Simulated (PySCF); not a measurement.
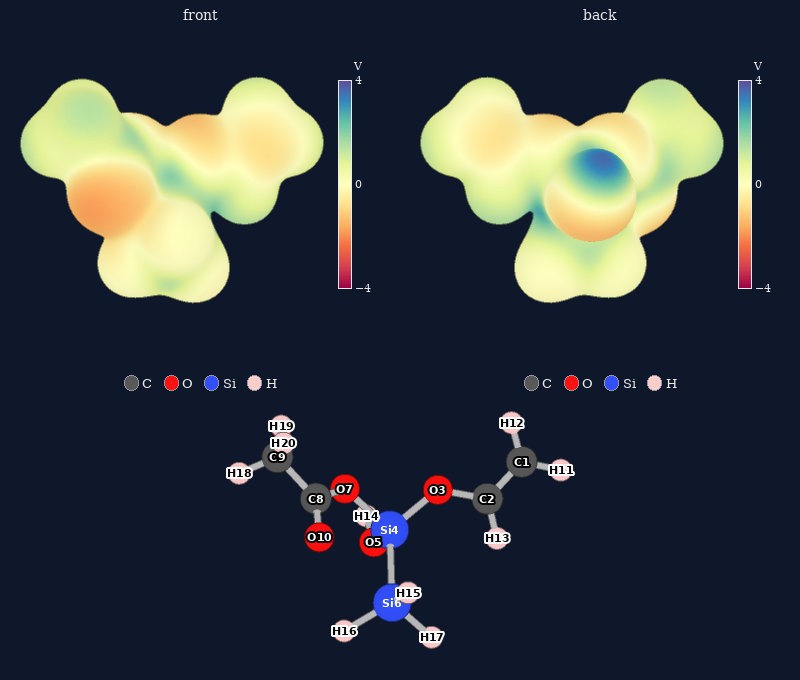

Figure. C₄H₁₀O₄Si₂. The molecular electrostatic potential painted on the density surface at 0.004 e/bohr³, seen from the front and from behind; the colour scale runs from red (negative) to blue (positive). The bare structure is drawn below in the same view.

Geometry: GFN2-xTB.

Method: PBE0/pcSseg-1, SCF density, gas phase, non-relativistic (PySCF 2.14.0).

```
atom    x (Å)    y (Å)    z (Å)
   C  -3.2751   1.5282  -1.3942
   C  -2.5932   0.5733  -0.7877
   O  -1.3034   0.7261  -0.4186
  Si  -0.3827  -0.2783   0.4883
   O  -0.8316  -0.2278   2.0507
  Si  -0.0528  -2.4293  -0.1955
   O   1.0289   0.6308   0.4135
   C   2.1667   0.1315  -0.0068
   C   3.3099   1.1116   0.0433
   O   2.2881  -1.0074  -0.3902
   H  -4.2988   1.3764  -1.6778
   H  -2.8261   2.4783  -1.6212
   H  -3.0326  -0.3874  -0.5461
   H  -0.8867   0.5945   2.5378
   H   0.3090  -2.5050  -1.6113
   H   0.9140  -3.1401   0.6352
   H  -1.3260  -3.1737  -0.0795
   H   4.0920   0.7126   0.6856
   H   2.9705   2.0721   0.4174
   H   3.7246   1.2243  -0.9558
```

Q: Where is the surface potential most negative and most positive?

A: The most negative region (about −1.7 V) lies over O10, the most positive (about +3.4 V) over H14. O10 is a likely acceptor of a hydrogen bond.

Timing: the PBE0/pcSseg-1 NMR shielding run behind this (20 atoms in its input) needed 78 s on one thread of Arm Neoverse V1, with a peak memory of 1.1 GiB. The host was shared, so the time is rough.
